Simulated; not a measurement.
# CH₇KN₂Si: what the fields show

Input

```
crystal:
  periodic: [false, false, false]
  atoms:
    - {symbol: C, position_ang: [0.559808, 3.236138, 0.384217]}
    - {symbol: K, position_ang: [-0.379617, 3.015011, 3.365795]}
    - {symbol: N, position_ang: [-1.742131, 2.071869, -1.080285]}
    - {symbol: N, position_ang: [-1.226182, 1.418639, 1.769909]}
    - {symbol: Si, position_ang: [-0.602154, 1.711517, 0.221003]}
    - {symbol: H, position_ang: [1.407803, 3.065109, 1.068389]}
    - {symbol: H, position_ang: [0.020128, 4.144921, 0.699708]}
    - {symbol: H, position_ang: [0.994739, 3.472305, -0.593376]}
    - {symbol: H, position_ang: [0.272487, 0.664164, -0.431281]}
    - {symbol: H, position_ang: [-2.680342, 2.333673, -0.793586]}
    - {symbol: H, position_ang: [-1.795135, 1.399933, -1.838689]}
    - {symbol: H, position_ang: [-1.837528, 0.602721, 1.812377]}
basis:
  gaussian:
    orbitals: def2-TZVPD
hamiltonian:
  xc: pbe0
output: {forces: true, orbitals: {seedname: orbitals}}
```

Command:

```sh
dft run input.yaml --threads 2 --pin off --max-ram 4350MiB --events-out events.jsonl --progress --plain --runs-dir runs
```

Geometry: B3LYP/6-31G*.

Computed with isolated molecule in a Gaussian basis; Kohn-Sham density functional theory, functional PBE0.

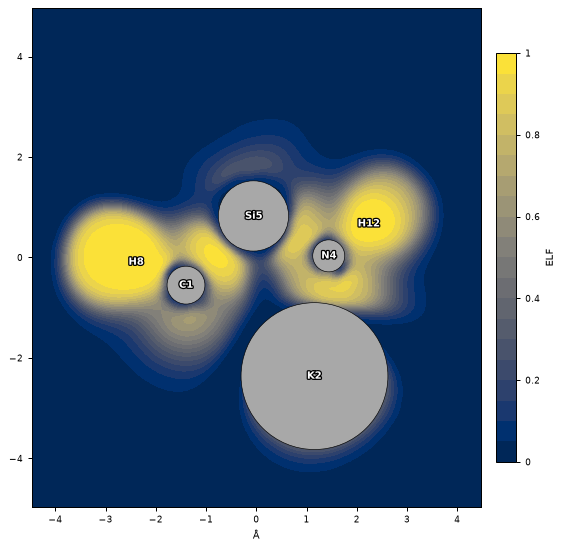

Figure 1. ELF on the plane of atoms K2, C1 and Si5. Grey discs cover the atomic cores.

Describe what can be read from this map.

- Atoms in the plane: C, K, N, Si and H.
- Si–N (1.70 Å): the ELF peaks at about 0.90 between the atoms: a shared but strongly polarised pair.
- C–Si (1.92 Å): the ELF peaks at about 0.95 between the atoms (a covalent bond).
- K–N (2.41 Å): the ELF peaks at about 0.90 in the valence shell of N, 0.7 Å from its nucleus, and drops to about 0.10 between the two atoms (a largely ionic contact).
- C–K (3.13 Å): the ELF is about 0 at the midpoint.
- K–Si (3.41 Å): the ELF is about 0.25 at the midpoint.

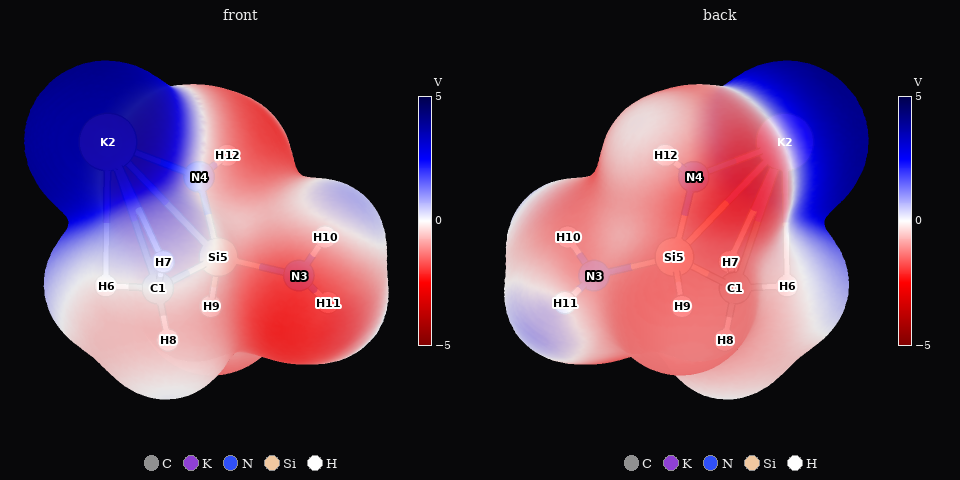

Figure 2. The molecular electrostatic potential painted on the density surface at 0.002 e/bohr³, seen from the front and from behind; red is negative and blue positive.

Which sites attract a positive test charge, and which a negative one?

A positive charge is drawn to the negative regions and a negative charge to the positive ones. The most negative region (about −2.2 V, or −51 kcal/mol for a unit charge) lies over N3 and N4, the most positive (about +4.0 V, or +92 kcal/mol for a unit charge) over K2.

How polar is the molecule by this calculation?

Its dipole moment is 8.17 D.

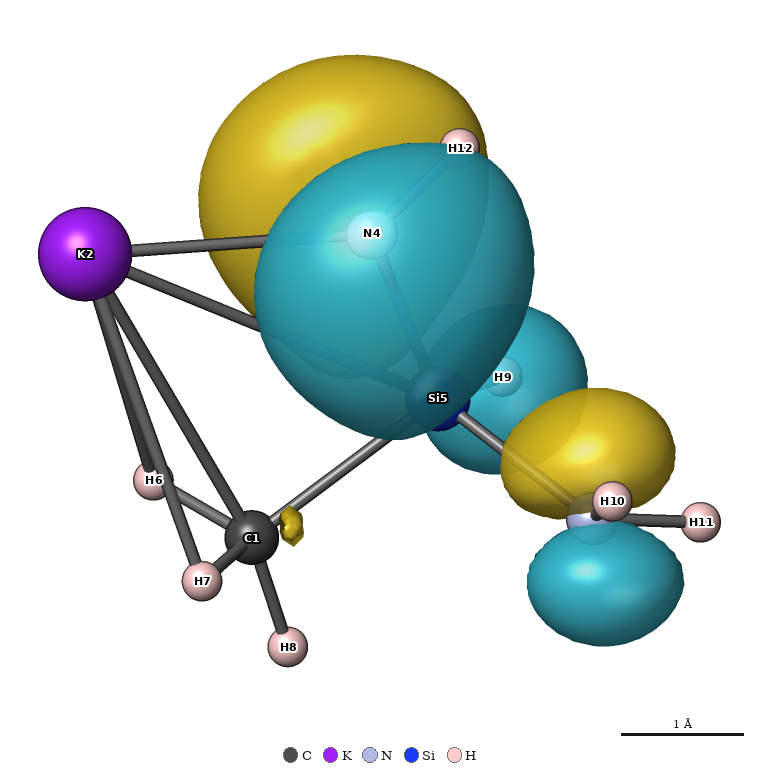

Figure 3. The HOMO at ±0.1 Å⁻³ᐟ² (yellow and cyan are the two phases), seen at a tilt.

Where does this orbital lie, and at what energy?

By Hirshfeld shares it lies mainly on N4 (about 60 %), Si5 (about 15 %) and N3 (about 10 %). Its energy is −4.84 eV.

Timing: the run behind this (12 atoms in its input) took 11 s of wall time on 2 threads of Intel Xeon at 2.7 GHz. The host was shared, so the time is rough. The program was a development build.
